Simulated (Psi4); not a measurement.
Run report: CH3F2Si, single-point calculation (part 1 of 2)

- system: CH3F2Si, multiplicity 2, SMILES C[Si](F)F
- method: B3LYP/def2-SVP, UKS, dispersion D3(BJ) (Psi4 1.11)

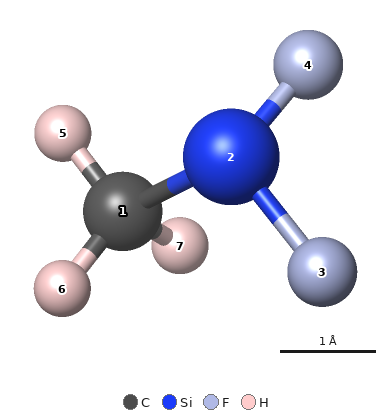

*The structure as given in the input (ball-and-stick view, seen at a tilt; atoms are numbered from 1 in the order of the input).*

Bond lengths as drawn: C–H 1.09 Å, C–Si 1.86 Å and F–Si 1.36 to 1.60 Å.

**The input (ch3f2si.inp)**
```
memory 1600 MB

molecule {
  0 2
  C     -0.399591     0.539053    -0.293070
  Si     0.659709    -0.980347    -0.120570
  F      0.952009    -1.227547     1.430730
  F     -0.050900    -2.056800    -0.546000
  H     -0.664591     0.703853    -1.338570
  H      0.127309     1.417753     0.082230
  H     -1.315191     0.396353     0.289130
  units angstrom
  symmetry c1
}

set globals {
  reference uks
}

set reference uhf
set stability_analysis follow
set max_attempts 5
energy('scf/def2-SVP')
set reference uks
set stability_analysis none
set guess read
set guess_mix false

energy_value, wavefunction = energy('b3lyp-d3bj2b/def2-SVP', return_wfn=True)
print_variables()
```

Hardware: 1 thread of AMD EPYC (Zen 3), 192 GiB of memory available, shared host.

Run as:
```bash
psi4 ch3f2si.inp ch3f2si.out -n 1
```

**Output**
```
Psi4 1.11 release

   => Loading Basis Set <=

    Name: DEF2-SVP
    Role: ORBITAL
    Keyword: BASIS

         ---------------------------------------------------------
                                   SCF
                              UHF Reference
                        1 Threads,   1525 MiB Core
         ---------------------------------------------------------

  ==> Geometry <==

    Molecular point group: c1
    Full point group: C1

    Geometry (in Angstrom), charge = 0, multiplicity = 2:

       Center              X                  Y                   Z               Mass
    ------------   -----------------  -----------------  -----------------  -----------------
         C           -0.756568757274     1.536842286299    -0.403489370915    12.000000000000
         SI           0.302731242726     0.017442286299    -0.230989370915    27.976926534650
         F            0.595031242726    -0.229757713701     1.320310629085    18.998403162730
         F           -0.407877757274    -1.059010713701    -0.656419370915    18.998403162730
         H           -1.021568757274     1.701642286299    -1.448989370915     1.007825032230
         H           -0.229668757274     2.415542286299    -0.028189370915     1.007825032230
         H           -1.672168757274     1.394142286299     0.178710629085     1.007825032230

  Running in c1 symmetry.

  Rotational constants: A =      0.27708  B =      0.21556  C =      0.13586 [cm^-1]
  Rotational constants: A =   8306.62605  B =   6462.46399  C =   4073.01369 [MHz]
  Nuclear repulsion =  181.519797190718322

  Charge       = 0
  Multiplicity = 2
  Electrons    = 41
  Nalpha       = 21
  Nbeta        = 20

  ==> Algorithm <==

  SCF Algorithm Type is DF.
  DIIS enabled.
  MOM disabled.
  Fractional occupation disabled.
  Guess Type is SAD.
  Energy threshold   = 1.00e-06
  Density threshold  = 1.00e-06
  Integral threshold = 1.00e-12

  ==> Primary Basis <==

  Basis Set: DEF2-SVP
    Blend: DEF2-SVP
    Number of shells: 35
    Number of basis functions: 75
    Number of Cartesian functions: 79
    Spherical Harmonics?: true
    Max angular momentum: 2

   => Loading Basis Set <=

    Name: (DEF2-SVP AUX)
    Role: JKFIT
    Keyword: DF_BASIS_SCF

  ==> Integral Setup <==

  DFHelper Memory: AOs need 0.020 GiB; user supplied 1.118 GiB.
  SCF_SUBTYPE=INCORE selected. In-core MEM_DF algorithm will be used.
  Using in-core AOs.

  ==> MemDFJK: Density-Fitted J/K Matrices <==

    J tasked:                   Yes
    K tasked:                   Yes
    wK tasked:                   No
    Memory [MiB]:              1144
    Algorithm:                 Core
    Schwarz Cutoff:           1E-12
    Mask sparsity (%):       0.4267
    Fitting Condition:        1E-10

   => Auxiliary Basis Set <=

  Basis Set: (DEF2-SVP AUX)
    Blend: DEF2-UNIVERSAL-JKFIT
    Number of shells: 131
    Number of basis functions: 411
    Number of Cartesian functions: 490
    Spherical Harmonics?: true
    Max angular momentum: 4

  Minimum eigenvalue in the overlap matrix is 1.2612358765E-02.
  Reciprocal condition number of the overlap matrix is 2.4290792656E-03.
    Using symmetric orthogonalization.

  ==> Pre-Iterations <==

  SCF Guess: Superposition of Atomic Densities via on-the-fly atomic UHF (no occupation information).

   -------------------------
    Irrep   Nso     Nmo
   -------------------------
     A         75      75
   -------------------------
    Total      75      75
   -------------------------

  ==> Iterations <==

                           Total Energy        Delta E     RMS |[F,P]|

   @DF-UHF iter SAD:  -526.64347013722954   -5.26643e+02   0.00000e+00
   @DF-UHF iter   1:  -527.05831700421743   -4.14847e-01   6.28436e-03 ADIIS/DIIS
   @DF-UHF iter   2:  -527.14275048166189   -8.44335e-02   3.17058e-03 ADIIS/DIIS
   @DF-UHF iter   3:  -527.16315030002193   -2.03998e-02   4.82755e-04 ADIIS/DIIS
   @DF-UHF iter   4:  -527.16429442840172   -1.14413e-03   1.59239e-04 ADIIS/DIIS
   @DF-UHF iter   5:  -527.16440306758307   -1.08639e-04   3.90690e-05 DIIS
   @DF-UHF iter   6:  -527.16441259579119   -9.52821e-06   1.21777e-05 DIIS
   @DF-UHF iter   7:  -527.16441360182682   -1.00604e-06   6.07040e-06 DIIS
   @DF-UHF iter   8:  -527.16441390868340   -3.06857e-07   2.74247e-06 DIIS
   @DF-UHF iter   9:  -527.16441399819610   -8.95127e-08   1.02570e-06 DIIS
   @DF-UHF iter  10:  -527.16441401249301   -1.42969e-08   3.66333e-07 DIIS
  Energy and wave function converged.

    Wavefunction stable under totally symmetric rotations.
    Lowest totally symmetric eigenvalue: 0.239513
    Lowest UHF->UHF stability eigenvalues:
       A 0.239513

    Stability analysis over.

  ==> Post-Iterations <==

   @Spin Contamination Metric:   2.840458593E-03
   @S^2 Expected:                7.500000000E-01
   @S^2 Observed:                7.528404586E-01
   @S   Expected:                5.000000000E-01
   @S   Observed:                5.000000000E-01

    Orbital Energies [Eh]
    ---------------------

    Alpha Occupied:

       1A    -68.814908     2A    -26.320299     3A    -26.268649
       4A    -11.226097     5A     -6.193206     6A     -4.309155
       7A     -4.302533     8A     -4.297271     9A     -1.684651
      10A     -1.555070    11A     -0.960117    12A     -0.837798
      13A     -0.772044    14A     -0.765489    15A     -0.718436
      16A     -0.660568    17A     -0.643481    18A     -0.574697
      19A     -0.567759    20A     -0.526596    21A     -0.341334

    Alpha Virtual:

      22A      0.177058    23A      0.194212    24A      0.210075
      25A      0.248809    26A      0.254181    27A      0.332220
      28A      0.367235    29A      0.539452    30A      0.570683
      31A      0.597614    32A      0.625871    33A      0.668045
      34A      0.689433    35A      0.816386    36A      0.830478
      37A      0.835629    38A      0.874495    39A      0.914117
      40A      0.918412    41A      1.043275    42A      1.112062
      43A      1.212879    44A      1.453175    45A      1.483773
      46A      1.498700    47A      1.513112    48A      1.577225
      49A      1.620012    50A      1.652783    51A      1.703676
      52A      1.788789    53A      1.871178    54A      2.010999
      55A      2.027780    56A      2.062601    57A      2.129214
      58A      2.257380    59A      2.260964    60A      2.532793
      61A      2.741501    62A      2.745002    63A      3.038904
      64A      3.256282    65A      3.260520    66A      3.372095
      67A      3.385578    68A      3.413280    69A      3.450825
      70A      3.467420    71A      3.573097    72A      3.600799
      73A      3.743604    74A      3.978202    75A      4.100101

    Beta Occupied:

       1A    -68.809250     2A    -26.316936     3A    -26.265387
       4A    -11.221738     5A     -6.184128     6A     -4.302880
       7A     -4.294230     8A     -4.285973     9A     -1.675778
      10A     -1.546119    11A     -0.947755    12A     -0.828151
      13A     -0.765082    14A     -0.747639    15A     -0.703916
      16A     -0.646287    17A     -0.638988    18A     -0.566429
      19A     -0.565386    20A     -0.491073

    Beta Virtual:

      21A      0.071063    22A      0.188213    23A      0.228745
      24A      0.238882    25A      0.251174    26A      0.259950
      27A      0.351849    28A      0.411619    29A      0.574358
      30A      0.593134    31A      0.607098    32A      0.658739
      33A      0.681014    34A      0.703973    35A      0.839708
      36A      0.848317    37A      0.871026    38A      0.885646
      39A      0.918660    40A      0.930788    41A      1.052811
      42A      1.121038    43A      1.219401    44A      1.457996
      45A      1.486907    46A      1.505469    47A      1.521813
      48A      1.583402    49A      1.626201    50A      1.659806
      51A      1.707562    52A      1.788939    53A      1.875970
      54A      2.012416    55A      2.028270    56A      2.066071
      57A      2.133894    58A      2.262804    59A      2.265672
      60A      2.538235    61A      2.745451    62A      2.749019
      63A      3.041610    64A      3.258962    65A      3.263042
      66A      3.376508    67A      3.389095    68A      3.417133
      69A      3.454591    70A      3.470857    71A      3.579069
      72A      3.608016    73A      3.748048    74A      3.982991
      75A      4.104781

    Final Occupation by Irrep:
              A
    DOCC [    20 ]
    SOCC [     1 ]
    NA   [    21 ]
    NB   [    20 ]

  @DF-UHF Final Energy:  -527.16441401249301

   => Energetics <=

    Nuclear Repulsion Energy =            181.5197971907183216
    One-Electron Energy =               -1093.2251625923893243
    Two-Electron Energy =                 384.5409513891779625
    Total Energy =                       -527.1644140124930118

  UHF NO Occupations:
  HONO-2 :   19  A 1.9998499
  HONO-1 :   20  A 1.9989094
  HONO-0 :   21  A 1.0000000
  LUNO+0 :   22  A 0.0010906
  LUNO+1 :   23  A 0.0001501
  LUNO+2 :   24  A 0.0000672
  LUNO+3 :   25  A 0.0000337

Computation Completed

Properties will be evaluated at   0.000000,   0.000000,   0.000000 [a0]

Properties computed using the SCF density matrix

 Multipole Moments:

 ------------------------------------------------------------------------------------
     Multipole            Electronic (a.u.)      Nuclear  (a.u.)        Total (a.u.)
 ------------------------------------------------------------------------------------

 L = 1.  Multiply by 2.5417464519 to convert [e a0] to [Debye]
 Dipole X            :          2.7722171           -2.9105563           -0.1383391
 Dipole Y            :         -6.0029250            6.3828462            0.3799212
 Dipole Z            :          1.2594701           -1.8485947           -0.5891246
 Magnitude           :                                                    0.7145248

 ------------------------------------------------------------------------------------

	total time  =          4 seconds =       0.07 minutes

   => Loading Basis Set <=

    Name: DEF2-SVP
    Role: ORBITAL
    Keyword: BASIS

   => B3LYP-D3(BJ): Empirical Dispersion <=

        s6 =       1.000000
        s8 =       1.988900
        a1 =       0.398100
        a2 =       4.421100

         ---------------------------------------------------------
                                   SCF
                              UKS Reference
                        1 Threads,   1525 MiB Core
         ---------------------------------------------------------

  ==> Geometry <==

    Molecular point group: c1
    Full point group: C1

    Geometry (in Angstrom), charge = 0, multiplicity = 2:

       Center              X                  Y                   Z               Mass
    ------------   -----------------  -----------------  -----------------  -----------------
         C           -0.756568757274     1.536842286299    -0.403489370915    12.000000000000
         SI           0.302731242726     0.017442286299    -0.230989370915    27.976926534650
         F            0.595031242726    -0.229757713701     1.320310629085    18.998403162730
         F           -0.407877757274    -1.059010713701    -0.656419370915    18.998403162730
         H           -1.021568757274     1.701642286299    -1.448989370915     1.007825032230
         H           -0.229668757274     2.415542286299    -0.028189370915     1.007825032230
         H           -1.672168757274     1.394142286299     0.178710629085     1.007825032230

  Running in c1 symmetry.
```

The Psi4 run behind this (7 atoms in its input) needed 16 s of wall time on one thread of AMD EPYC 7R43 (Zen 3). The machine was shared with other jobs.
